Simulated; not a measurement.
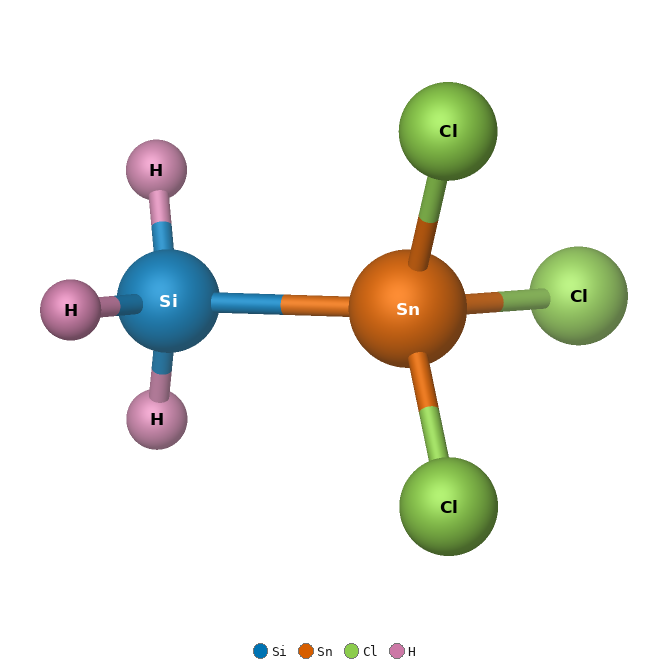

The structure as it stands in the input.

Input:

```yaml
crystal:
  periodic: [false, false, false]
  atoms:
    - {symbol: Si, position_ang: [-1.185061, -0.241230, 0.792186]}
    - {symbol: Sn, position_ang: [0.920010, 0.170234, -0.614565]}
    - {symbol: Cl, position_ang: [2.843657, -0.642511, 0.388158]}
    - {symbol: Cl, position_ang: [0.820387, -0.831620, -2.700807]}
    - {symbol: Cl, position_ang: [1.311745, 2.419107, -1.008935]}
    - {symbol: H, position_ang: [-0.981342, 0.450945, 2.085445]}
    - {symbol: H, position_ang: [-1.310268, -1.706685, 0.964944]}
    - {symbol: H, position_ang: [-2.326928, 0.324661, 0.037874]}
basis:
  gaussian: {orbitals: def2-SVP}
hamiltonian: {xc: {name: revPBE}, dispersion: d3bjatm}
md: {timestep: 0.5 fs, n_steps: 20, ensemble: nve, temperature: 300, initial_velocities: maxwell_boltzmann, seed: 508}
```

Command:

```sh
dft run in.yaml --threads 4 --pin off --events-out ev --progress --plain --max-ram 10444MiB
```

What the program printed (its end):

```
mean field -51307.70170542 eV, -1885.5232600650 hartree, gradient 7.4e-6 eV, S^2 0.000000; 0 other end points of the search recorded, 0 dependent functions left out
the calculation of the forces begins
reference -51307.70175396 eV, -1885.5232618487 hartree; 45, 45 occupied and 68, 68 virtual orbitals, 1246 factors
1246 factors; their error is unknown
mean field -51307.70170542 eV, -1885.5232600650 hartree, gradient 7.3e-6 eV, S^2 0.000000; 1 other end points of the search recorded, 0 dependent functions left out
the calculation of the forces begins
reference -51307.70175396 eV, -1885.5232618487 hartree; 45, 45 occupied and 68, 68 virtual orbitals, 1246 factors
md step    20: t =    10.00 fs  T =   131.5 K  F+E_penalty+E_count = -51308.30285047 eV  E_kin = 0.102006 eV  conserved = -51308.20084460 eV  (25 SCF iters)
Total energy: -51308.30289901 eV, -1885.5453535218 hartree
Atom 0 at    -1.163498    -0.281253     0.795265 Å, force    -0.650942     0.191609     0.798701 eV/Å
Atom 1 at     0.917134     0.178948    -0.626905 Å, force    -0.697418    -0.379284     0.714434 eV/Å
Atom 2 at     2.820972    -0.631706     0.401645 Å, force     0.772352    -0.358112     0.450345 eV/Å
Atom 3 at     0.816458    -0.825336    -2.686866 Å, force    -0.073411    -0.540823    -1.119800 eV/Å
Atom 4 at     1.337277     2.403542    -1.008620 Å, force     0.125412     1.139801    -0.165413 eV/Å
Atom 5 at    -1.014084     0.486020     2.081011 Å, force     0.271889     0.041217    -0.007828 eV/Å
Atom 6 at    -1.435924    -1.704594     1.211557 Å, force     0.238259    -0.023892    -0.329621 eV/Å
Atom 7 at    -2.392611     0.322764     0.187528 Å, force     0.013859    -0.070516    -0.340818 eV/Å
Dipole moment:    -0.510287    -0.107541     0.293064 e Å
```

The run converged.

A run of the calculation behind this (8 atoms in its input) took 20 s on 4 threads of Intel Xeon at 2.6 GHz. The host was shared, so the time is rough. The program was a development build.
